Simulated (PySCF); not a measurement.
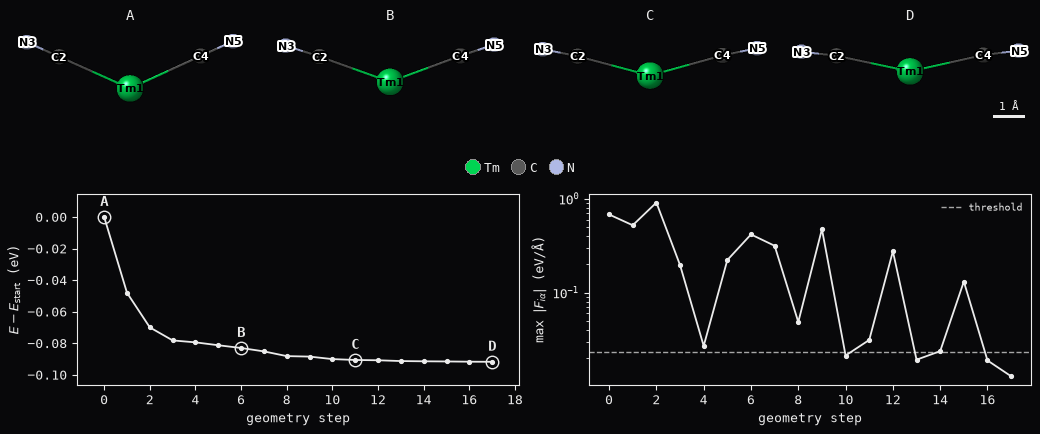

Frames of a relaxation of TmC$_{2}$N$_{2}$, marked on the history of the run. Style: ball-and-stick. Shown at a tilt.

These are results of RKS PBE0, Tm lcecp-0-SVP with ECP59, C def2-SVP, N def2-SVP; non-relativistic Hamiltonian with scalar-relativistic core potentials; density fitting (PySCF), not measurements.

The input:
```
mol = gto.M(atom='''
Tm     0.00000     0.00000    -0.30630
C      2.33260    -0.00000     0.73760
N      3.40050    -0.00000     1.21550
C     -2.33260     0.00000     0.73760
N     -3.40050     0.00000     1.21550''',
    basis={'Tm': 'lcecp-0-SVP', 'C': 'def2-SVP', 'N': 'def2-SVP'},
    ecp={'Tm': 'lcecp-0-SVP'},
    charge=0, spin=0)
mf = dft.RKS(mol, xc='PBE0')
mf.grids.atom_grid = (50, 194)  # f atoms: at least (60, 302), unpruned
mf = mf.density_fit()  # Tm AutoAux, C def2-universal-JKFIT, N def2-universal-JKFIT
mf.conv_tol = 1e-08; mf.max_cycle = 55
mf.kernel(dm0)
# quasi-Newton relaxation in Cartesian coordinates to a largest gradient under 0.00045 Eh/bohr, steps kept in the point group
```

Launched with:
```bash
OMP_NUM_THREADS=2 python run.py
```

Q: What happens along the run?

A: The atom that moves furthest after the best rigid fit is Tm1 (0.55 Å). Largest moves by element: Tm 0.55 Å, N 0.36 Å, C 0.09 Å. Some distances before and after: Tm1–C2 2.556 → 2.476 Å. Among the angles between lasting bonds that change: C2–Tm1–C4 131.8° → 155.8°, Tm1–C2–N3 180.0° → 174.7°. The energy falls by 0.092 eV in 17 geometry steps. Largest force component: 0.68 eV/Å at the start, 0.013 eV/Å at the end. The forces were under the threshold at step 10 (counted from 0), but the run went on from there. The run took 52 s on 2 threads of Intel(R) Xeon(R) Platinum 8375C CPU @ 2.90GHz (Ice Lake), with other jobs on the host, peak memory 0.71 GiB. From step 0 to 6: Tm1 moves most (0.21 Å), energy −0.083 eV. From step 6 to 11: Tm1 moves most (0.21 Å), energy −0.008 eV. From step 11 to 17: Tm1 moves most (0.14 Å), energy −0.001 eV.
